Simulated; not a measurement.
# Electrostatic potential of K/Ta(100)

A slab of K/Ta(100) between vacuum on both sides (PBEsol, 5 × 5 k-points in the plane). The curve is the electrostatic potential energy of an electron, averaged over planes parallel to the surface; zero is the Fermi level.

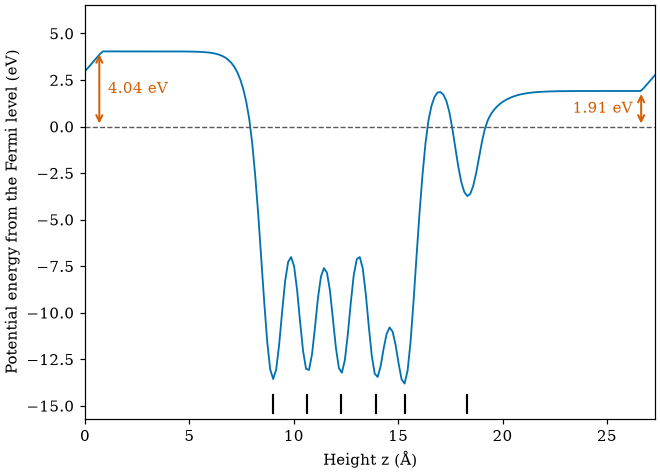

Away from the slab the potential is flat, and its height above the Fermi level is the work function: 1.91 eV on the upper face and 4.04 eV on the lower one. The difference of 2.13 eV is the step that the slab's dipole makes between its two sides. The kink at the cell's edge is the counter-step of the dipole correction. The ticks at the foot mark the six atomic layers, the adsorbate among them, 9.3 Å from the first to the last. There is one K atom to 21.9 Å² of surface. K sits on the upper face alone, in hollows; whether it would rather sit elsewhere isn't told here. The lower face is bare. Near the atoms the curve depends on how their cores are smoothed; only its flat parts count here. With so few layers the work function can still change by about a tenth of an eV as the slab grows.

Values given without a source come from calculations.

The run (relaxation of atoms and DOS, PBEsol, KTa10, 22 atoms, k-mesh 5×5×1, cutoff 420 eV) took 4.3 min on 4 threads of Arm Neoverse V1, shared host.
